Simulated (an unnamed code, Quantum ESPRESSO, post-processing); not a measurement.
# Pt(110), 7 layers: vacuum level and surface dipole, part 5 of 6

Aim: the work function of each face of Pt(110), 7 layers, and how it moves with functional, pseudopotentials and boundary condition.

Quantum ESPRESSO 7.5; plane-wave DFT, PBE, GBRV ultrasoft pseudopotentials; cross-check by the unnamed code with PAW datasets.

So far. Step 10 (Potential by pp.x): The upper face goes from 5.274 eV (PBE, GBRV) to 5.132 eV, a change of -0.142 eV. Step 12 (Electrostatic potential): The upper face goes from 5.274 eV (PBE, GBRV) to 5.655 eV, a change of +0.381 eV.

## 13. Ground state: PW91, GBRV ultrasoft

Level of this step: plane-wave DFT, PW91, GBRV ultrasoft pseudopotentials made under PBE (Quantum ESPRESSO 7.5). input_dft overrides the functional of the files.

The input, gbrv-pw91.in:

```
&control
  prefix = 'gbrv-pw91'
  outdir = './out'
  pseudo_dir = './pseudo'
  calculation = 'scf'
  tprnfor = .true.
/
&system
  ibrav = 0
  nat = 7
  ntyp = 1
  ecutwfc = 40
  ecutrho = 200
  input_dft = 'pw91'
  occupations = 'smearing'
  smearing = 'mv'
  degauss = 0.02
/
&electrons
  conv_thr = 1e-07
  mixing_beta = 0.4
  electron_maxstep = 120
  mixing_mode = 'local-TF'
/
ATOMIC_SPECIES
  Pt  195.0840  pt_pbe_v1.4.uspp.F.UPF
CELL_PARAMETERS angstrom
  3.92000000000000 0.00000000000000 0.00000000000000
  0.00000000000000 2.77185858225127 0.00000000000000
  0.00000000000000 0.00000000000000 24.31557574675380
ATOMIC_POSITIONS crystal
  Pt  0.000000000000 0.000000000000 0.330140267500
  Pt  0.500000000000 0.500000000000 0.379885001800
  Pt  0.000000000000 0.000000000000 0.443002407000
  Pt  0.500000000000 0.500000000000 0.500000000000
  Pt  0.000000000000 0.000000000000 0.556997593000
  Pt  0.500000000000 0.500000000000 0.620114998200
  Pt  0.000000000000 0.000000000000 0.669859732500
K_POINTS automatic
  8 10 1 0 0 0
```

Started as:

```sh
OMP_NUM_THREADS=1 mpirun -n 8 pw.x -nk 4 -in gbrv-pw91.in > gbrv-pw91.out
```

Numbers of over 12 decimals in the logs are rounded to 6 here.

What it wrote:

```text
[banner, memory and clock lines left out]
Program PWSCF v.7.5 starts
[citation notice left out]

[...]
Message from routine setup:
[...]
bravais-lattice index     =            0
     lattice parameter (alat)  =       7.4077  a.u.
     unit-cell volume          =    1782.9464 (a.u.)^3
     number of atoms/cell      =            7
     number of atomic types    =            1
     number of electrons       =       112.00
     number of Kohn-Sham states=           67
     kinetic-energy cutoff     =      40.0000  Ry
     charge density cutoff     =     200.0000  Ry
     scf convergence threshold =      1.0E-07
     mixing beta               =       0.4000
     number of iterations used =            8  local-TF  mixing
     Exchange-correlation= PW91
                           (   1   4   2   2   0   0   0)

[...]
PseudoPot. # 1 for Pt read from file:
     ./pseudo/pt_pbe_v1.4.uspp.F.UPF
     Pseudo is Ultrasoft + core correction, Zval = 16.0
     Generated by new atomic code, or converted to UPF format
     Using radial grid of  985 points,  6 beta functions with:
                l(1) =   0
                l(2) =   0
                l(3) =   1
                l(4) =   1
                l(5) =   2
                l(6) =   2
     Q(r) pseudized with  8 coefficients,  rinner =    1.300   1.300   1.300
                                                       1.300   1.300

     atomic species   valence    mass     pseudopotential
     Pt               16.00   195.08400     Pt( 1.00)

      8 Sym. Ops., with inversion, found

[...]
number of k points=    30  Marzari-Vanderbilt smearing, width (Ry)=  0.0200
[...]
Dense  grid:    85213 G-vectors     FFT dimensions: (  36,  24, 216)

     Smooth grid:    60937 G-vectors     FFT dimensions: (  30,  24, 192)

     Initial potential from superposition of free atoms

     starting charge     108.4999, renormalised to     112.0000

     negative rho (up, down):  1.341E+00 0.000E+00
     Starting wfcs are   84 randomized atomic wfcs

     Self-consistent Calculation

     iteration #  1     ecut=    40.00 Ry     beta= 0.40
     Davidson diagonalization with overlap
     ethr =  1.00E-02,  avg # of iterations =  7.0

     negative rho (up, down):  1.282E+00 0.000E+00

     total energy              =   -1476.63190951 Ry
     estimated scf accuracy    <      14.11231892 Ry

     iteration #  2     ecut=    40.00 Ry     beta= 0.40
[...]
negative rho (up, down):  1.253E+00 0.000E+00

[...]
total energy              =   -1476.07469834 Ry
     estimated scf accuracy    <       2.76441302 Ry

     iteration #  3     ecut=    40.00 Ry     beta= 0.40
[...]
negative rho (up, down):  1.264E+00 0.000E+00

[...]
total energy              =   -1476.28335537 Ry
     estimated scf accuracy    <       0.17838535 Ry

     iteration #  4     ecut=    40.00 Ry     beta= 0.40
[...]
negative rho (up, down):  1.278E+00 0.000E+00

[...]
total energy              =   -1476.30457731 Ry
     estimated scf accuracy    <       0.01934694 Ry

     iteration #  5     ecut=    40.00 Ry     beta= 0.40
[...]
negative rho (up, down):  1.298E+00 0.000E+00

[...]
total energy              =   -1476.29942229 Ry
     estimated scf accuracy    <       0.00850935 Ry

     iteration #  6     ecut=    40.00 Ry     beta= 0.40
[...]
negative rho (up, down):  1.299E+00 0.000E+00

[...]
total energy              =   -1476.29970580 Ry
     estimated scf accuracy    <       0.00546038 Ry

[...]
iteration # 12     ecut=    40.00 Ry     beta= 0.40
[...]
negative rho (up, down):  1.243E+00 0.000E+00

[...]
total energy              =   -1476.29076230 Ry
     estimated scf accuracy    <       0.00000649 Ry

     iteration # 13     ecut=    40.00 Ry     beta= 0.40
[...]
negative rho (up, down):  1.243E+00 0.000E+00

[...]
total energy              =   -1476.29076302 Ry
     estimated scf accuracy    <       0.00000081 Ry

     iteration # 14     ecut=    40.00 Ry     beta= 0.40
[...]
negative rho (up, down):  1.243E+00 0.000E+00

[...]
total energy              =   -1476.29076282 Ry
     estimated scf accuracy    <       0.00000029 Ry

     iteration # 15     ecut=    40.00 Ry     beta= 0.40
[...]
negative rho (up, down):  1.243E+00 0.000E+00

[...]
End of self-consistent calculation

          k = 0.0000 0.0000 0.0000 (  7637 PWs)   bands (ev):

   -47.1361 -47.1256 -47.0676 -47.0138 -46.9827 -46.9332 -46.9107 -46.9026
   -46.8369 -46.8291 -46.7931 -46.7674 -46.7493 -46.7490 -46.6777 -46.3418
   -46.3417 -46.3168 -46.3168 -46.1323 -46.1312  -3.7698  -2.6103  -1.2206
    -0.8423  -0.3819  -0.2737   0.1144   0.1509   0.9543   1.2697   1.5991
     1.7073   1.8554   1.8617   2.2793   2.2906   2.2960   2.6520   2.7758
     2.8440   2.8515   3.1559   3.3737   3.6891   3.9287   3.9448   4.1295
     4.2349   4.2609   4.4027   4.5412   5.0019   5.1282   5.4408   5.4850
     5.6086   5.9310   6.0535   6.2399   7.3437   8.9136   9.7818  10.8557
    11.3190  11.5833  11.6228

          k = 0.0000 0.1414 0.0000 (  7601 PWs)   bands (ev):

   -47.1269 -47.1252 -47.0597 -47.0130 -46.9775 -46.9551 -46.9290 -46.9103
   -46.8594 -46.8571 -46.7830 -46.7767 -46.7732 -46.7452 -46.6768 -46.3648
   -46.3647 -46.3186 -46.3186 -46.1294 -46.1284  -3.5035  -2.3594  -1.0080
    -0.6040  -0.1423  -0.1317   0.3223   0.4102   1.0107   1.1253   1.3540
     1.5951   1.6311   1.6431   1.9220   2.3048   2.3643   2.4701   2.7010
     2.9317   2.9493   3.2094   3.5439   3.6099   3.8320   3.9799   4.1574
     4.1873   4.3071   4.5471   4.6389   4.8462   5.2005   5.2997   5.4243
     5.6405   5.7549   6.0578   6.2226   7.5570   9.9194  10.0023  11.0731
    11.8101  11.8111  11.8452

[...]
the Fermi energy is     5.7518 ev

!    total energy              =   -1476.29076279 Ry
     estimated scf accuracy    <       0.00000004 Ry
     smearing contrib. (-TS)   =      -0.00016057 Ry
     internal energy E=F+TS    =   -1476.29060221 Ry

     The total energy is F=E-TS. E is the sum of the following terms:
     one-electron contribution =  -11259.79914294 Ry
     hartree contribution      =    5664.05350940 Ry
     xc contribution           =    -399.74615681 Ry
     ewald contribution        =    4519.20118813 Ry

     convergence has been achieved in  15 iterations

     negative rho (up, down):  1.243E+00 0.000E+00

     Forces acting on atoms (cartesian axes, Ry/au):

     atom    1 type  1   force =     0.00000000    0.00000000   -0.00177593
     atom    2 type  1   force =     0.00000000    0.00000000   -0.00053590
     atom    3 type  1   force =     0.00000000    0.00000000   -0.00520279
     atom    4 type  1   force =     0.00000000    0.00000000    0.00000000
     atom    5 type  1   force =     0.00000000    0.00000000    0.00520279
     atom    6 type  1   force =     0.00000000    0.00000000    0.00053590
     atom    7 type  1   force =     0.00000000    0.00000000    0.00177593

     Total force =     0.007812     Total SCF correction =     0.001694
     SCF correction compared to forces is large: reduce conv_thr to get better values

[...]
```

This step gave:

| Item | Value |
| --- | --- |
| free energy | -20085.9591 eV |
| Fermi energy | 5.752 eV |

## 14. Electrostatic potential

The input, gbrv-pw91.pot.in:

```
&inputpp
  prefix = 'gbrv-pw91'
  outdir = './out'
  filplot = 'gbrv-pw91.pot.dat'
  plot_num = 11
/
```

Started as:

```sh
OMP_NUM_THREADS=1 mpirun -n 8 pp.x -in gbrv-pw91.pot.in > gbrv-pw91.pot.out
```

Numbers from this step:

```
work function of the upper face                                       : 5.329 eV
slope of the potential above                                          : 9.11e-5 eV/Å
upper vacuum line continued to the top atoms, over the Fermi level    : 5.328 eV
work function of the lower face                                       : 5.329 eV
slope of the potential below                                          : -7.02e-5 eV/Å
lower vacuum line continued to the bottom atoms, over the Fermi level : 5.328 eV
```

The upper face goes from 5.274 eV (PBE, GBRV) to 5.329 eV, a change of +0.055 eV.

## 15. The same in the unnamed code

A second code with its own PAW datasets, on the same atoms.

Level of this step: plane-wave DFT, PBE, unnamed-code PAW (unnamed code).

The input, input.yaml:

```yaml
crystal:
  lattice:
    - [3.92, 0.0, 0.0]
    - [0.0, 2.7718585823, 0.0]
    - [0.0, 0.0, 24.3155757468]
  atoms:
    - { symbol: Pt, position: [0.0, 0.0, 0.3301402675] }
    - { symbol: Pt, position: [0.5, 0.5, 0.3798850018] }
    - { symbol: Pt, position: [0.0, 0.0, 0.443002407] }
    - { symbol: Pt, position: [0.5, 0.5, 0.5] }
    - { symbol: Pt, position: [0.0, 0.0, 0.556997593] }
    - { symbol: Pt, position: [0.5, 0.5, 0.6201149982] }
    - { symbol: Pt, position: [0.0, 0.0, 0.6698597325] }
kpoints:
  mp_grid: { grid: [8, 10, 1] }
hamiltonian:
  xc: pbe
scf:
  occupations: { method: fermi_dirac, width: 0.1 }
  convergence: { dr2_threshold: 1.0e-08 }
efield:
  axis: 3
  dipole_correction: true
  ramp_position: 0.97
  ramp_width: 0.04
output:
  write_potential: true
  write_density: true
  volumetric_format: npy
```

Started as:

```sh
dft run input.yaml --threads 8 --pin off --max-ram 16384MiB --backend cpu --events-out ev --progress --plain --runs-dir out
```

What it wrote:

```text
Engine: dft, aarch64-unknown-linux-gnu
Pseudopotentials: kind: paw
Pseudopotential: Pt, paw, valence charge 18, recommended cutoff 420 eV (normal), Pt.paw
Functional definition: PBE
  parameter kappa = 0.804
  parameter beta = 0.066725
  exchange = pbe_x(kappa = kappa, mu = beta*pi^2/3)
  correlation = pbe_c(beta = beta)
Crystal: 7 atoms, lattice volume = 264.205 Å³
Basis set: ecut = 420 eV, 5161 PW (Γ)
Bands: 76, of which v1, the nominal top of the filled ones, is band 63 counted from 1 (62 counted from 0)
Symmetry: 4 space group operations
k-points: 30 of 80
Non-local potential: Pt, projectors of the file, l = 0: 3, l = 1: 2, l = 2: 2, l = 3: 1
PAW form: soft (Blöchl's): semilocal exchange-correlation on the pseudo side does not see the compensation charge
PAW one-centre angular grid: Pt, 590 points (default); XC on 64 Gauss nodes
Initial density: superposition of atomic densities (neutral atoms: chi_scale 0, normalization atom), corrected by the library's trained network
Initial wavefunctions: pseudopotential atomic-orbital guess
Functional: x = pbe(κ = 0.804, μ = 0.219515), c = pbe(β = 0.066725)
SCF iter   1: F=—  HF=-87658.811226 eV  |F-HF|=—  |Δ(HF+E_count)|=         —  Δρ=1.12e-2  dr2=2.80e0  ethr=1.77e-3  p=-0.000 e·Å  D=-4.18e-5 V/Å  ΔV_dip=0.00 eV  dr2_dipole=2.60e-6  V_vac-E_F(+/−)=4.98/4.98 eV  ⟨swp⟩=7.6  Hψ=9660  notcnv=0  defer=30
efield: sawtooth ramp at fractional position 0.9700 (set: `efield.ramp_position`, or a place that a band, a saddle search or an elastic batch's reference lends), width 0.0400; the density the first Hamiltonian is built on has a dipole p = -0.000 e·Å; the dipole correction subtracts the counter field D = -4.18e-5 V/Å, which shifts the + side's vacuum level by +0.00 eV against the − side's; the planar-averaged density in the ramp window peaks in size at 1.1e-5 e/Å³
preconditioner: auto → LDOS  [metal: Δε(μ)=0.017 eV  Ē_g=7.322 eV  σ=0.100 eV  W_gap=0.04  n_scr=58 (ndim 8)  ℏωp=19.1 eV  f_vac=0.540  D(μ)=11.78/eV (n_scr^D=104)  β→1.0]
SCF iter   2: F=—  HF=-87658.756295 eV  |F-HF|=—  |Δ(HF+E_count)|=   5.49e-2  Δρ=4.12e-3  dr2=7.87e-2  ethr=1.77e-3  p=-0.000 e·Å  D=-5.10e-5 V/Å  ΔV_dip=0.00 eV  dr2_dipole=7.26e-5  V_vac-E_F(+/−)=5.24/5.24 eV  ⟨swp⟩=2.3  Hψ=2736  notcnv=0  defer=65
SCF iter   3: F=—  HF=-87658.756156 eV  |F-HF|=—  |Δ(HF+E_count)|=   1.39e-4  Δρ=1.78e-3  dr2=4.72e-2  ethr=6.25e-5  p=0.000 e·Å  D=5.78e-6 V/Å  ΔV_dip=-0.00 eV  dr2_dipole=5.11e-6  V_vac-E_F(+/−)=5.21/5.21 eV  ⟨swp⟩=2.0  Hψ=3451  notcnv=0  defer=73
SCF iter   4: F=—  HF=-87658.752414 eV  |F-HF|=—  |Δ(HF+E_count)|=   3.74e-3  Δρ=6.67e-4  dr2=2.10e-3  ethr=3.75e-5  p=-0.000 e·Å  D=-7.10e-6 V/Å  ΔV_dip=0.00 eV  dr2_dipole=2.31e-6  V_vac-E_F(+/−)=5.26/5.26 eV  ⟨swp⟩=2.0  Hψ=3267  notcnv=0  defer=73
SCF iter   5: F=—  HF=-87658.752192 eV  |F-HF|=—  |Δ(HF+E_count)|=   2.22e-4  Δρ=3.07e-4  dr2=6.00e-4  ethr=1.67e-6  p=-0.000 e·Å  D=-3.48e-6 V/Å  ΔV_dip=0.00 eV  dr2_dipole=5.77e-7  V_vac-E_F(+/−)=5.26/5.26 eV  ⟨swp⟩=2.7  Hψ=3743  notcnv=0  defer=73
SCF iter   6: F=—  HF=-87658.752154 eV  |F-HF|=—  |Δ(HF+E_count)|=   3.83e-5  Δρ=1.40e-4  dr2=1.15e-4  ethr=4.76e-7  p=0.000 e·Å  D=1.97e-7 V/Å  ΔV_dip=-0.00 eV  dr2_dipole=6.61e-9  V_vac-E_F(+/−)=5.26/5.26 eV  ⟨swp⟩=1.4  Hψ=2347  notcnv=0  defer=73
SCF iter   7: F=—  HF=-87658.752152 eV  |F-HF|=—  |Δ(HF+E_count)|=   2.24e-6  Δρ=2.89e-5  dr2=5.51e-6  ethr=9.14e-8  p=0.000 e·Å  D=5.61e-7 V/Å  ΔV_dip=-0.00 eV  dr2_dipole=5.05e-9  V_vac-E_F(+/−)=5.26/5.26 eV  ⟨swp⟩=2.0  Hψ=3232  notcnv=0  defer=73
SCF iter   8: F=—  HF=-87658.752569 eV  |F-HF|=—  |Δ(HF+E_count)|=   4.17e-4  Δρ=1.05e-5  dr2=8.86e-7  ethr=4.38e-9  p=0.000 e·Å  D=8.12e-7 V/Å  ΔV_dip=-0.00 eV  dr2_dipole=4.73e-9  V_vac-E_F(+/−)=5.26/5.26 eV  ⟨swp⟩=2.5  Hψ=3785  notcnv=0  defer=67
SCF iter   9: F=—  HF=-87658.752569 eV  |F-HF|=—  |Δ(HF+E_count)|=   2.98e-7  Δρ=2.69e-6  dr2=5.07e-8  ethr=7.03e-10  p=0.000 e·Å  D=6.31e-7 V/Å  ΔV_dip=-0.00 eV  dr2_dipole=6.03e-10  V_vac-E_F(+/−)=5.26/5.26 eV  ⟨swp⟩=2.7  Hψ=3780  notcnv=0  defer=67
SCF iter  10: F=-87658.752569 eV  HF=-87658.752569 eV  |F-HF|=7.28e-11  |Δ(HF+E_count)|=   2.67e-8  Δρ=9.59e-7  dr2=4.06e-9  ethr=7.94e-12  p=0.000 e·Å  D=5.43e-7 V/Å  ΔV_dip=-0.00 eV  dr2_dipole=2.40e-10  V_vac-E_F(+/−)=5.26/5.26 eV  ⟨swp⟩=12.1  Hψ=7190  notcnv=0
SCF 1 converged in 10 iterations: F = -87658.752569 eV  dr2 = 4.06e-9
  greatest PAW one-centre occupation: 1.000 electrons in one spin orbital (limit 2), on the Pt atom at site 1 (counted from 0), in its partial waves of l = 0
WARN: The output density's exchange-correlation potential varies sharply where the density is thin. Do not read a vacuum level from v_tot or v_xc, or from such a field of the output density. On a cell that repeats whose density bears no net charge and no dipole along the vacuum's axis use v_es (v_loc + v_h of the components); under efield.dipole_correction with no amplitude use v_es + v_field, which holds any externa [...]
SCF converged after 10 iterations
Free energy (F): -87658.752569 eV
Harris-Foulkes:  -87658.752569 eV  (|F-HF|=7.28e-11)
Internal energy: -87658.351167 eV  (E = F + TS)
E sigma→0 (E₀):  -87658.551868 eV
Entropy (-TS):   -0.401402 eV (-57.343 meV/atom)
Fermi energy:    6.147093 eV
Dipole field:    D = -0.000018 V/Å  (p = -0.000026 e·Å, saw-weighted, corrected)
Work function:   Φ+ = 5.2614 eV   Φ− = 5.2610 eV
Levels:          The Fermi level and band energies are counted from a zero that moves with the ramp; work functions are not
--- Per-component energies (eV) ---
  E_band       = -3032.194868
  E_kinetic    = 4460.417282
  E_local      = -201905.071637  (includes V_loc(G=0)·N_el)
  E_nonlocal   = 1401.275019
  E_hartree    = 98573.346617
  E_xc         = -1828.789071
  E_vxc        = -2114.637997  (∫ρ·V_xc dr)
  E_paw        = -66178.843673  (= ΣΔE_a)
  E_vpaw       = -2020.872170  (= ΣTr[D̂ρ^β])
  E_aug_tail   = 0.001382  (compensation charges beyond the density's cutoff)
  E_efield     = 0.000000  (sawtooth field / dipole correction)
  E_vefield    = 0.000538  (∫n·V_field dr)
  E_ewald      = 77819.312915
  E_smearing   = -0.401402  (= −TS)
  E_closure    = -0.000000  (closes the sum)
  Σ components = -87658.752569   (vs F -87658.752569, Δ=0.00e0)
--- Band table (eV; the first three rows and the last of 30) ---
  k-point 0: bands = [... 59 lower, 5.3829, 5.5120, 5.8391, 5.8748, 6.0008, 6.3182, 6.4519, 6.6404, ... 9 higher]
  k-point 1: bands = [... 59 lower, 5.2329, 5.5879, 5.6797, 5.8135, 6.0318, 6.1528, 6.4440, 6.6223, ... 9 higher]
  k-point 2: bands = [... 59 lower, 5.2385, 5.6016, 5.6156, 5.7287, 5.8735, 6.5142, 6.5969, 6.7729, ... 9 higher]
  k-point 29: bands = [... 59 lower, 6.2147, 6.2721, 6.3203, 6.4722, 6.9751, 7.2413, 9.3124, 9.5390, ... 9 higher]
```

Wall time 9.7 s (8 threads); peak memory 1.3 GiB.

This step gave:

```
free energy                     : -87658.7526 eV
energy at zero smearing         : -87658.5519 eV
smearing term TS                : 0.4014 eV
Fermi energy                    : 6.147 eV
symmetry operations             : 4
work function of the upper face : 5.261 eV
work function of the lower face : 5.261 eV
dipole along the normal         : -2.57e-5 e·Å
```

The potential energy (planar mean) oscillates, so the rows of the table below give means over windows of 1.49 Å about each position, cut where the curve ends. Its maxima inside the range that stand out by 2 % of the span (Å: eV): 8.5: -13.4, 10.0: -7.18, 11.5: -10.1, 12.8: -10.1, 14.3: -7.18, 15.8: -13.4. Its minima: 8.1: -14.1, 9.2: -14.6, 10.8: -14.0, 12.2: -14.3, 13.5: -14.0, 15.1: -14.6, 16.2: -14.1.

Electrostatic potential energy of an electron, with the sawtooth; zero at the Fermi level. Potential energy against z; means over each step:

```
z (Å)  planar mean (eV)  running mean (eV)
 0.74              5.26               5.26
 2.23              5.26               5.26
 3.72              5.26               5.26
 5.21              5.23               5.20
 6.70              2.87               1.90
 8.19             -12.4              -11.4
 9.68             -11.0              -11.4
11.17             -12.1              -11.9
12.66             -12.3              -12.1
14.15             -10.7              -11.0
15.64             -13.8              -13.0
17.13             -1.79              -2.16
18.62              5.13               5.03
20.11              5.26               5.26
21.60              5.26               5.26
23.09              5.26               5.26
```

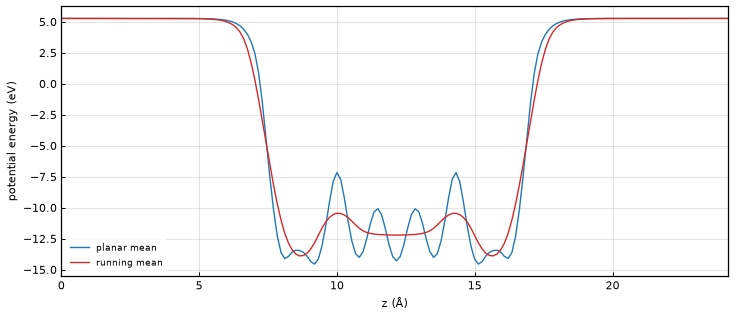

Potential energy, plotted against z.

The valence density oscillates, so the rows of the table below give means over windows of 2.5 Å about each position, cut where the curve ends. Its maxima inside the range that stand out by 2 % of the span (Å: e/Å³): 8.1: 1.50, 9.2: 1.54, 10.8: 1.51, 12.2: 1.53, 13.5: 1.51, 15.1: 1.54, 16.2: 1.50. Its minima: 8.6: 1.13, 10.0: 0.640, 11.5: 0.833, 12.8: 0.833, 14.3: 0.640, 15.7: 1.13.

Mean over planes. Valence density against z; means over each step:

```
z (Å)  valence density (e/Å³)
  2.5                  2.1e-6
  5.0                 0.00198
  7.5                   0.716
 10.0                    1.19
 12.5                    1.19
 15.0                    1.18
 17.5                   0.363
 20.0                  2.9e-4
 22.5                       0
```

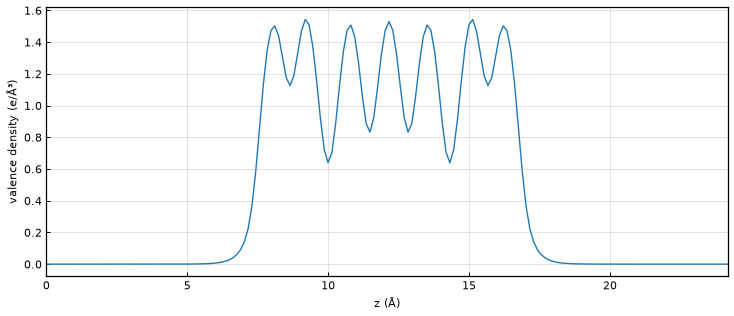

Valence density against z.

The unnamed code gives 5.261 eV against 5.274 eV.

## 16. All levels side by side

All levels:

```
                                      level  upper face (eV)  lower face (eV)  dipole (e Å)  CPU time (s)
                      QE PBE GBRV, periodic            5.274            5.274             -             -
                       QE PBE GBRV, ESM bc1            5.276            5.276             -             -
         QE revPBE GBRV ultrasoft, periodic            5.132            5.132             -             -
QE LDA PseudoDojo norm-conserving, periodic            5.655            5.655             -             -
           QE PW91 GBRV ultrasoft, periodic            5.329            5.329             -             -
                  unnamed PBE PAW, sawtooth            5.261            5.261      -2.57e-5          71.8
```

The times are CPU seconds on a shared host.

(Part 5 of 6 ends here.)

[Logs are printed without paths, hosts, clocks, repeated set-up lines and the standing remarks that a program may print on its own settings, such as how far it seeks lower states.]

[Hosts, paths, dates, database ids (printed as entryN), source tags and the programs' standing remarks are cut or masked in the printed files.]

[Maps of the electrostatic potential energy from the unnamed code leave out the sawtooth potential of an applied field or a dipole correction, so their vacuum need not be flat; planar profiles and work functions include it.]
